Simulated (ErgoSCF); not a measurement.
# [HSO2]− (SMILES O=[SH][O-]) at 6 levels

Wanted: a comparison of 6 runs (HF/STO-3G, HF/3-21G, HF/def2-SVP, B3LYP/6-31G*, PBE0/def2-SVP, PBE/def2-TZVP) of [HSO2]−. 

Program for the calculation: ErgoSCF 3.8.

### 1 The structure to begin with

[HSO2]−: 4 atoms, total charge -1, spin state singlet. SMILES: `O=[SH][O-]`. The shape is that of a GFN2-xTB optimisation.

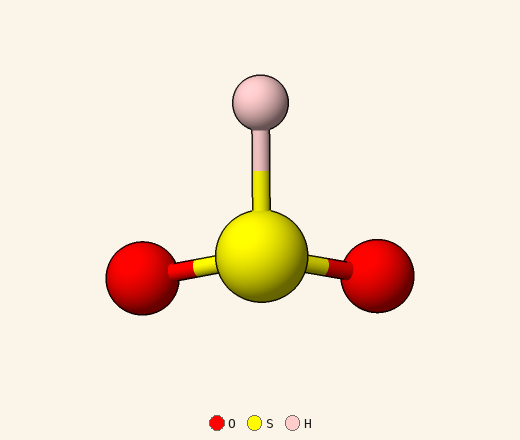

The structure, seen from a chosen angle (oxygen red, sulfur yellow, hydrogen pink).

### 2 A single-point energy at HF/STO-3G (run 1)

job.ego

```
set_nthreads(1)
molecule_inline
O   -2.26430764   0.14889152   1.38027486
S   -0.37618778  -0.55712906  -0.57203900
O    1.90389907  -1.77859133   0.51863533
H    0.73659635   2.18682887  -1.32687120
EOF
scf.max_number_of_iterations = 120
tmpdir = "."
charge = -1
scf.use_diagonalization = 1
scf.output_mulliken_pop = 1
basis = "STO-3G"
run "HF"
```

The basis set STO-3G is read from a file made from the Basis Set Exchange's data (not shown).

The run is started by

```console
ergo job.ego
```

The log of the run:

```text
[...]
INSC SCF_general constructor, number of basis functions: 20
[...]
INSC Energy   1 =       -518.24244461943
[...]
INDE E_LUMO =          0.61451620009
[...]
INSC Energy  13 =       -540.97871420669  ( diff     -0.000000000003524 )
[...]
RESC CONVERGED after  13 iterations.
RESC FINAL ENERGY:       -540.97871420669
[...]
INSC SCF: dipole_moment_x [atomic units] =      -0.05776045
INSC SCF: dipole_moment_y [atomic units] =       0.29369005
INSC SCF: dipole_moment_z [atomic units] =      -0.93382451
[...]
```

It took 0.97 s on 1 thread of Arm Neoverse V2, shared host; peak memory 0.26 GiB.

### 3 The energy at HF/3-21G (run 2)

mol.xyz

```xyz
4

O     -1.198220     0.078790     0.730410
S     -0.199070    -0.294820    -0.302710
O      1.007500    -0.941190     0.274450
H      0.389790     1.157220    -0.702150
```

ergo.in

```
set_nthreads(1)
molecule "mol.xyz"
basis = "3-21G"
scf.use_diagonalization = 1
charge = -1
scf.output_mulliken_pop = 1
tmpdir = "."
scf.max_number_of_iterations = 120
run "HF"
```

The basis set 3-21G is read from a file made from the Basis Set Exchange's data (not shown).

The run is started by

```console
ergo < ergo.in
```

The log of the run:

```text
[...]
INSC SCF_general constructor, number of basis functions: 33
[...]
INSC Energy   1 =       -383.51602508510
[...]
INDE E_LUMO =          0.37434344132
[...]
INSC Energy  15 =       -544.81691001365  ( diff     -0.000000000000682 )
[...]
RESC CONVERGED after  15 iterations.
RESC FINAL ENERGY:       -544.81691001365
[...]
INSC SCF: dipole_moment_x [atomic units] =      -0.05845472
INSC SCF: dipole_moment_y [atomic units] =       0.39830110
INSC SCF: dipole_moment_z [atomic units] =      -1.16977999
[...]
```

Run time: 1.2 s. Hardware: 1 thread of Arm Neoverse V2, shared host; peak memory 0.26 GiB.

Runs 3 to 5 aren't shown in full; the table further down has their settings and results.

### 4 The energy at PBE/def2-TZVP (run 6)

job.ego

```
# single point, HO2S
set_nthreads(1)
molecule_inline Angstrom
O       -1.198220       0.078790       0.730410
S       -0.199070      -0.294820      -0.302710
O        1.007500      -0.941190       0.274450
H        0.389790       1.157220      -0.702150
EOF
XC.radint = 1e-11
scf.use_diagonalization = 1
XC.sparse_mode = 0
charge = -1
scf.max_number_of_iterations = 120
XC.angint = 41
tmpdir = "."
scf.output_mulliken_pop = 1
basis = "def2-TZVP"
run "PBE"
```

The basis set def2-TZVP is read from a file made from the Basis Set Exchange's data (not shown).

The run is started by

```console
ergo < job.ego
```

The log of the run:

```text
[...]
INDF Weighted mixed functional:
[...]
INSC Energy   1 =       -196.31756229052
[...]
INDE E_LUMO =          0.17790976772
[...]
INSC Energy  32 =       -549.01441859230  ( diff     -0.000000000001137 )
[...]
RESC CONVERGED after  32 iterations.
RESC FINAL ENERGY:       -549.01441859230
[...]
INSC SCF: dipole_moment_x [atomic units] =       0.05884859
INSC SCF: dipole_moment_y [atomic units] =       0.40994980
INSC SCF: dipole_moment_z [atomic units] =      -0.62613930
[...]
```

Run time: 79 s. Hardware: 1 thread of Arm Neoverse V2, shared host; peak memory 0.27 GiB.

### 5 The series

| run | level | integration grid | radint | energy (Eh) | wall time |
| --- | --- | --- | --- | --- | --- |
| 1 | HF/STO-3G | – | – | -540.978714 | 0.97 s |
| 2 | HF/3-21G | – | – | -544.816910 | 1.2 s |
| 3 | HF/def2-SVP | – | – | -547.495762 | 5.7 s |
| 4 | B3LYP/6-31G* (spherical functions) | Turbo | 1e-11 | -549.183392 | 7.8 s |
| 5 | PBE0/def2-SVP | Turbo | 1e-11 | -548.650996 | 9 s |
| 6 | PBE/def2-TZVP | Turbo | 1e-11 | -549.014419 | 79 s |

### 6 Outcome

```
           quantity          value
run 6: total energy  -549.01442 Eh
```

Totals of different functionals can't be ranked against each other. In run 1 the basis is minimal, so the values are rough. All runs together took 1.7 min, the longest 79 s.
